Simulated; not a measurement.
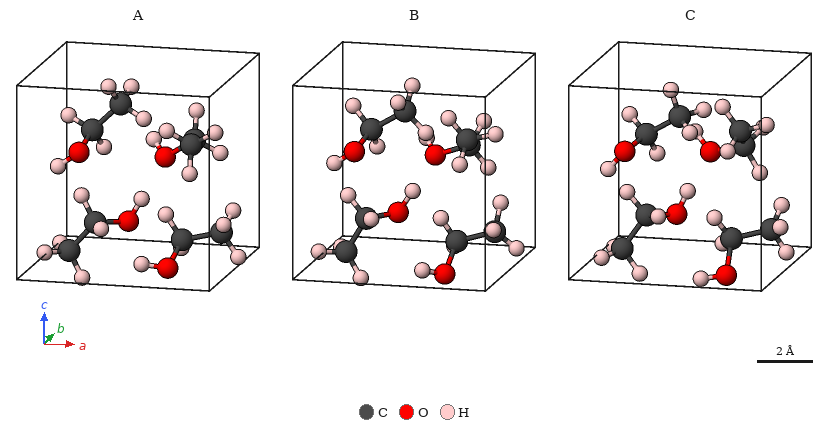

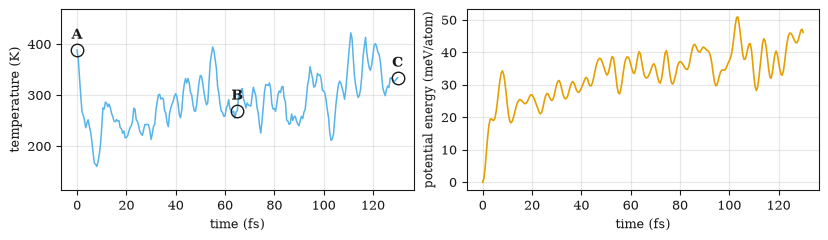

A Born-Oppenheimer molecular dynamics run of a periodic cell with 4 CH3CH2OH at 0.789 g/cm³, 130 fs long. Frames (A at 0 fs, B at 65 fs, C at 130 fs) and the history of the run. A ball-and-stick model of the simulation cell, seen slightly off an axis.

Computed with DFT PBE-D3(BJ), scalar-relativistic, plane waves, PAW. Settings: plane-wave cutoff 420 eV; k-point mesh 1 × 1 × 1; Fermi-Dirac smearing 0.02 eV; low-accuracy preset; Langevin thermostat (NVT); set temperature 400 K; time step 0.5 fs; friction 0.02 per fs.

Describe the run.

Answer. Root-mean-square distances from the starting positions over the second half, with the common drift of all atoms taken out: H 0.51 Å, O 0.31 Å, C 0.29 Å. The heavy atoms stay within a fraction of a molecule's size of their starting places; so short a run doesn't tell a liquid from a solid. The mean temperature in the second half is 308 K (standard deviation 45 K). The potential energy in the second half lies on average 37.9 meV per atom above the first frame.

Limits of the set-up: the program's low-accuracy preset was used; the periodic images lie only 7.3 Å apart, so the values are limited by the cell's size.

Time and hardware: the PBE-D3(BJ) dynamics run behind this (36 atoms in its input) took 10 min of wall time on one thread of Intel Xeon Platinum 8259CL (Skylake/Cascade Lake), with a peak memory of 0.49 GiB. Command: `dft run input.yaml --threads 1 --pin off --max-ram 3072MiB --backend cpu --events-out ev --progress --plain --runs-dir out`. The host was shared with other jobs. The program was a development build.
